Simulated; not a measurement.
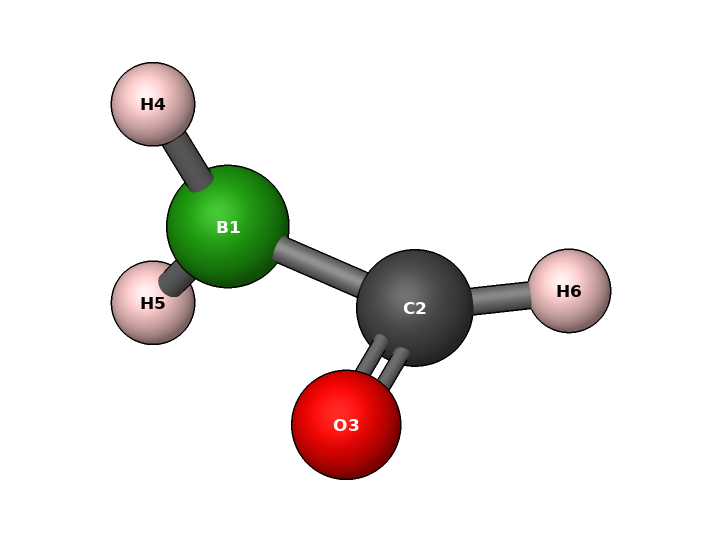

The questions are on Mulliken charges. Computed geometry: PBE0-D4/def2-TZVP optimisation. No frequency run is at hand to confirm it as a minimum. Level of theory: RKS PBE0-D4/def2-TZVP.

Give the Mulliken charges atom by atom.

```
atom  value (e)
  B1      −0.08
  C2       0.16
  O3      −0.25
  H4       0.03
  H5       0.03
  H6       0.11
```

Mulliken values depend strongly on the basis set and can even reverse the polarity of a bond.

Cost: the PBE0-D4/def2-TZVP relaxation behind this (6 atoms in its input) took 29 s on 2 threads of Arm Neoverse V2. The host was shared with other jobs. The program was a development build.
